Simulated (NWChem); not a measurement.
Energy and gradient calculation of GeHSCl₃

GeHSCl₃, computed with B3LYP/6-31G*, RKS (NWChem 7.3.0).

The geometry comes from this level: PBE0-D4/def2-TZVP.

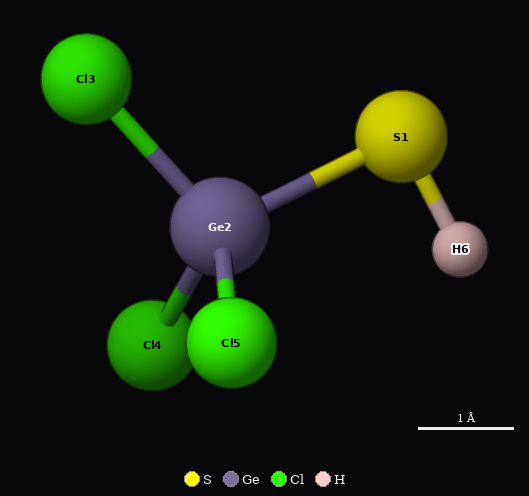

Fig. 1: The structure as given in the input (ball-and-stick view, seen at a tilt; atoms are numbered from 1 in the order of the input). Sticks mark near contacts.

**Input file**
```
start struct
title "Cl3GeHS B3LYP"
memory stack 880 mb heap 220 mb global 1100 mb
geometry units angstroms noautosym nocenter noautoz
   S    -1.043200    0.605800    1.367400
   Ge    0.338900   -0.255100   -0.094500
   Cl    1.722600   -1.452300    0.981900
   Cl   -0.655200   -1.466800   -1.536000
   Cl    1.403000    1.236900   -1.179000
   H    -1.724000    1.267600    0.414000
end
basis cartesian
   * library 6-31G*
end
dft
   xc b3lyp
   grid fine
   convergence energy 1e-08
   maxiter 100
   mulliken
   print low
end
task dft gradient
```

Machine: 1 thread of Intel Xeon @ 2.50GHz (Skylake/Cascade Lake), 16 GiB of memory available, shared host.

Launched with:
```bash
nwchem struct.nw > struct.out
```

**Log**
```
Northwest Computational Chemistry Package (NWChem) 7.3.0
             --------------------------------------------------------

           Job information
           ---------------

    nwchem branch   = 7.3.0
    use scalapack   = T
    input           = struct.nw
    prefix          = struct.
    data base       = ./struct.db
    status          = startup
    nproc           =        1

           Memory information
           ------------------

    heap     =     28835836 doubles =      220.0 Mbytes
    stack    =    115343361 doubles =      880.0 Mbytes
    global   =    144179200 doubles =     1100.0 Mbytes (distinct from heap & stack)
    total    =    288358397 doubles =     2200.0 Mbytes
    verify   = yes
    hardfail = no

           Directory information
           ---------------------

  0 permanent = .
  0 scratch   = .

                                NWChem Input Module
                                -------------------

                                   Cl3GeHS B3LYP
                                   -------------

 Scaling coordinates for geometry "geometry" by  1.889725989
 (inverse scale =  0.529177249)

                             Geometry "geometry" -> ""
                             -------------------------

 Output coordinates in angstroms (scale by  1.889725989 to convert to a.u.)

  No.       Tag          Charge          X              Y              Z
 ---- ---------------- ---------- -------------- -------------- --------------
    1 S                   16.0000    -1.04320000     0.60580000     1.36740000
    2 Ge                  32.0000     0.33890000    -0.25510000    -0.09450000
    3 Cl                  17.0000     1.72260000    -1.45230000     0.98190000
    4 Cl                  17.0000    -0.65520000    -1.46680000    -1.53600000
    5 Cl                  17.0000     1.40300000     1.23690000    -1.17900000
    6 H                    1.0000    -1.72400000     1.26760000     0.41400000

      Atomic Mass
      -----------

      S                 31.972070
      Ge                73.921900
      Cl                34.968850
      H                  1.007825

 Effective nuclear repulsion energy (a.u.)     804.5076778371

            Nuclear Dipole moment (a.u.)
            ----------------------------
        X                 Y               Z
 ---------------- ---------------- ----------------
    65.0564627733   -48.7553084506   -19.2644336454

            XYZ format geometry
            -------------------
     6
 geometry
 S                    -1.04320000     0.60580000     1.36740000
 Ge                    0.33890000    -0.25510000    -0.09450000
 Cl                    1.72260000    -1.45230000     0.98190000
 Cl                   -0.65520000    -1.46680000    -1.53600000
 Cl                    1.40300000     1.23690000    -1.17900000
 H                    -1.72400000     1.26760000     0.41400000

 ==============================================================================
                                internuclear distances
 ------------------------------------------------------------------------------
       center one      |      center two      | atomic units |  angstroms
 ------------------------------------------------------------------------------
    2 Ge               |   1 S                |     4.13522  |     2.18826
    3 Cl               |   2 Ge               |     4.01163  |     2.12286
    4 Cl               |   2 Ge               |     4.02400  |     2.12941
    5 Cl               |   2 Ge               |     4.02406  |     2.12944
    6 H                |   1 S                |     2.54267  |     1.34553
 ------------------------------------------------------------------------------
                         number of included internuclear distances:          5
 ==============================================================================

 ==============================================================================
                                 internuclear angles
 ------------------------------------------------------------------------------
        center 1       |       center 2       |       center 3       |  degrees
 ------------------------------------------------------------------------------
    2 Ge               |   1 S                |   6 H                |    92.28
    1 S                |   2 Ge               |   3 Cl               |   107.15
    1 S                |   2 Ge               |   4 Cl               |   112.41
    1 S                |   2 Ge               |   5 Cl               |   112.35
    3 Cl               |   2 Ge               |   4 Cl               |   109.06
    3 Cl               |   2 Ge               |   5 Cl               |   109.13
    4 Cl               |   2 Ge               |   5 Cl               |   106.69
 ------------------------------------------------------------------------------
                            number of included internuclear angles:          7
 ==============================================================================

 Summary of "ao basis" -> "" (cartesian)
 ------------------------------------------------------------------------------
       Tag                 Description            Shells   Functions and Types
 ---------------- ------------------------------  ------  ---------------------
 *                           6-31G*                   on all atoms

                                 NWChem DFT Module
                                 -----------------

                                   Cl3GeHS B3LYP

                      Basis "ao basis" -> "ao basis" (cartesian)
                      -----
  [basis functions not shown]

 Summary of "ao basis" -> "ao basis" (cartesian)
 ------------------------------------------------------------------------------
       Tag                 Description            Shells   Functions and Types
 ---------------- ------------------------------  ------  ---------------------
 S                           6-31G*                  8       19   4s3p1d
 Ge                          6-31G*                 12       35   5s4p3d
 Cl                          6-31G*                  8       19   4s3p1d
 H                           6-31G*                  2        2   2s

  Caching 1-el integrals
   Time after variat. SCF:      2.4

     ---------------------------------------------
      Total Density - Mulliken Population Analysis
     ---------------------------------------------

    Atom       Charge   Shell Charges
 -----------   ------   -------------------------------------------------------
    1 S   16    16.40   2.00  2.00  5.98  1.31  3.08  0.53  1.46  0.05
    2 Ge  32    30.79   2.00  2.00  6.00  2.00  5.99  1.06  1.30  0.04  0.19  6.90  2.95  0.37
    3 Cl  17    17.36   2.00  2.00  5.98  1.38  3.69  0.56  1.74  0.01
    4 Cl  17    17.36   2.00  2.00  5.98  1.38  3.69  0.56  1.74  0.01
    5 Cl  17    17.36   2.00  2.00  5.98  1.38  3.69  0.56  1.74  0.01
    6 H    1     0.74   0.39  0.34
   Time prior to 1st pass:      2.4

           Memory utilization after 1st SCF pass:
           Heap Space remaining (MW):        0.00                  88
          Stack Space remaining (MW):      115.34           115342612

   convergence    iter        energy       DeltaE   RMS-Dens  Diis-err    time
 ---------------- ----- ----------------- --------- --------- ---------  ------
 d= 0,ls=0.0,diis     1  -3856.1796181990 -4.66D+03  1.98D-02  1.91D+00     8.2
 d= 0,ls=0.0,diis     2  -3856.1156860370  6.39D-02  1.49D-02  1.30D+00    13.7
 d= 0,ls=0.0,diis     3  -3856.2624866261 -1.47D-01  3.92D-03  3.44D-01    19.1
 d= 0,ls=0.0,diis     4  -3856.2977170295 -3.52D-02  7.78D-04  1.29D-02    24.5
 d= 0,ls=0.0,diis     5  -3856.2986659998 -9.49D-04  1.07D-04  1.49D-04    30.3
  Resetting Diis
 d= 0,ls=0.0,diis     6  -3856.2986783003 -1.23D-05  3.86D-05  1.32D-05    36.0
 d= 0,ls=0.0,diis     7  -3856.2986800356 -1.74D-06  1.89D-05  7.05D-07    41.6
 d= 0,ls=0.0,diis     8  -3856.2986799786  5.70D-08  1.04D-05  1.11D-06    47.3
 d= 0,ls=0.0,diis     9  -3856.2986801538 -1.75D-07  7.66D-07  7.12D-09    52.9
 d= 0,ls=0.0,diis    10  -3856.2986801544 -6.04D-10  2.91D-07  9.42D-10    58.5

         Total DFT energy =    -3856.298680154423
      One electron energy =    -6954.170447984836
           Coulomb energy =     2483.361909832528
    Exchange-Corr. energy =     -189.997819839190
 Nuclear repulsion energy =      804.507677837075

 Numeric. integr. density =       99.999999988454

     Total iterative time =     56.1s

     ---------------------------------------------
      Total Density - Mulliken Population Analysis
     ---------------------------------------------

    Atom       Charge   Shell Charges
 -----------   ------   -------------------------------------------------------
    1 S   16    16.07   2.00  1.99  5.97  1.43  3.06  0.49  1.13  0.01
    2 Ge  32    31.77   2.00  1.99  6.00  1.93  5.99  1.33  1.95 -0.05  0.21  6.94  2.96  0.52
    3 Cl  17    17.09   2.00  1.99  5.97  1.47  3.62  0.53  1.55 -0.03
    4 Cl  17    17.09   2.00  1.99  5.97  1.47  3.62  0.53  1.55 -0.03
    5 Cl  17    17.09   2.00  1.99  5.97  1.47  3.62  0.53  1.55 -0.03
    6 H    1     0.87   0.50  0.38

     -------------------------------------------
      Total Density - Lowdin Population Analysis
     -------------------------------------------

    Atom       Charge   Shell Charges
 -----------   ------   -------------------------------------------------------
    1 S   16    16.07   2.00  1.98  5.90  0.61  2.78  0.40  1.63  0.77
    2 Ge  32    31.88   2.00  1.94  5.99  0.77  5.89  0.38  1.65  0.18  0.66  7.75  3.46  1.22
    3 Cl  17    17.06   2.00  1.98  5.91  0.66  3.35  0.43  1.95  0.78
    4 Cl  17    17.07   2.00  1.98  5.91  0.66  3.35  0.43  1.96  0.78
    5 Cl  17    17.07   2.00  1.98  5.91  0.66  3.35  0.43  1.96  0.78
    6 H    1     0.85   0.48  0.37

                         DFT ENERGY GRADIENTS

    atom               coordinates                        gradient
                 x          y          z           x          y          z
   1 S      -1.971362   1.144796   2.584011    0.004414  -0.002315  -0.007893
   2 Ge      0.640428  -0.482069  -0.178579    0.001390  -0.000706  -0.002622
   3 Cl      3.255242  -2.744449   1.855522   -0.008065   0.006954  -0.006094
   4 Cl     -1.238148  -2.771850  -2.902619    0.005981   0.007287   0.008575
   5 Cl      2.651286   2.337402  -2.227987   -0.006394  -0.008949   0.006417
   6 H      -3.257888   2.395417   0.782347    0.002674  -0.002271   0.001617

 Task  times  cpu:       82.9s     wall:       82.9s
 Total times  cpu:       83.0s     wall:       83.0s
```

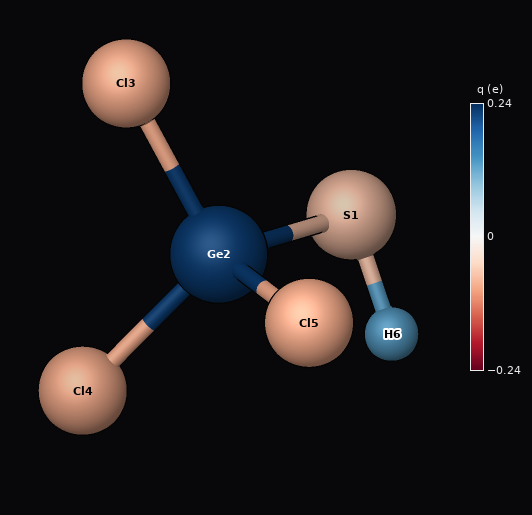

Fig. 2: Mulliken charges, as the colour of each atom (ball-and-stick view, seen at a tilt; atoms are numbered from 1 in the order of the input). By element: S −0.07, Ge +0.23, Cl −0.09 and H +0.13 e.

**Results in brief**

| quantity | value |
| --- | --- |
| outcome | converged |
| total energy | −3856.298680 hartree |
| largest force | 0.655 eV/Å |
| wall time | 84 s |
| peak memory | 0.13 GiB |
